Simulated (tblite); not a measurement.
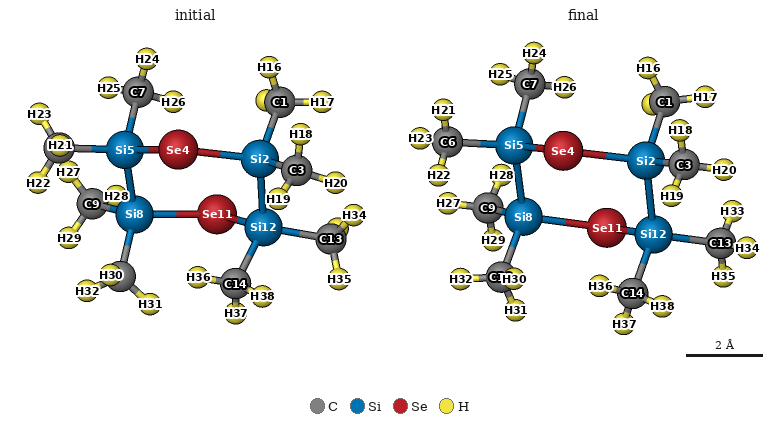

The structure of C₈H₂₄Se₂Si₄ before (left) and after (right) a relaxation, at one scale.

The picture is a ball-and-stick view, seen at a tilt.

All numbers below come from GFN2-xTB geometry optimisation, gas phase (tblite 0.8.0). 

Question: Describe what moved and what it gained.

Answer: The energy falls by 32.5 kcal/mol in 200 geometry steps. The atom that moves furthest after the best rigid fit is an H atom (1.19 Å). Largest moves by element: H 1.19 Å, Se 0.37 Å, C 0.36 Å, Si 0.19 Å. Among the contacts that change: Si–Si 2.212 → 2.358 Å, Se–Si 2.258 → 2.348 Å, Se–Si 2.280 → 2.347 Å, C–Si 1.845 → 1.911 Å. Among the angles between lasting bonds that change: Se–Si–C 112.1° → 102.9°, H–C–H 116.0° → 108.0°, C–Si–Si 105.3° → 112.9°. Among other motions, torsion angles change about C–Si by about 55°, C–Si by about 55°, C–Si by about 50°.

Cost: a run of the GFN2-xTB geometry optimisation behind this (38 atoms in its input) took 17 s of wall time on 2 threads of Intel Xeon Platinum 8259CL, with a peak memory of 0.19 GiB. The host was shared with other jobs.
